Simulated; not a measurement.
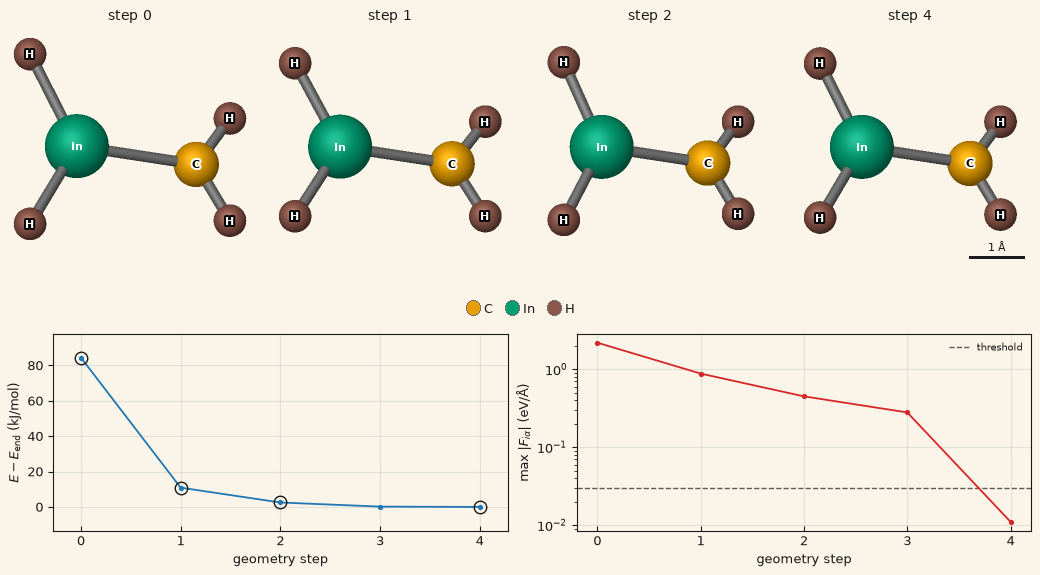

Frames of a relaxation of CH$_{4}$In (multiplicity 2), marked on the history of the run. A ball-and-stick model, seen at a tilt.

Theory: UKS PBE-D4/def2-SVP. Settings: force threshold 0.03 eV/Å; at most 250 steps.

Question: What happens along the run?

Answer: The largest moves after the best rigid fit, 0.25 Å, are those of H atoms. Largest moves by element: H 0.25 Å, C 0.13 Å, In 0.10 Å. Some distances before and after: C–In 2.373 → 2.148 Å, H–In 1.930 → 1.744 Å, C–H 1.218 → 1.106 Å. Over 4 geometry steps the energy falls by 84.4 kJ/mol. The largest force component goes from 2.2 to 0.011 eV/Å. From step 0 to 1: H atoms move most (0.19 Å), energy −73.5 kJ/mol. From step 1 to 2: H atoms move most (0.18 Å), energy −8.38 kJ/mol. From step 2 to 4: H atoms move most (0.08 Å), energy −2.51 kJ/mol.

| step | E − E(0), kJ/mol | largest force component, eV/Å |
| --- | --- | --- |
| 0 | 0.00 | 2.2028 |
| 1 | -73.48 | 0.8845 |
| 2 | -81.86 | 0.4510 |
| 3 | -84.19 | 0.2804 |
| 4 | -84.37 | 0.0110 |

Timing: the run behind this (6 atoms in its input) took 5.5 s of wall time on 2 threads of Arm Neoverse V2. Launch command: `dft run in.yaml --threads 2 --pin off --events-out ev --progress --plain --max-ram 4352MiB`. The host was shared, and the program was a development build.
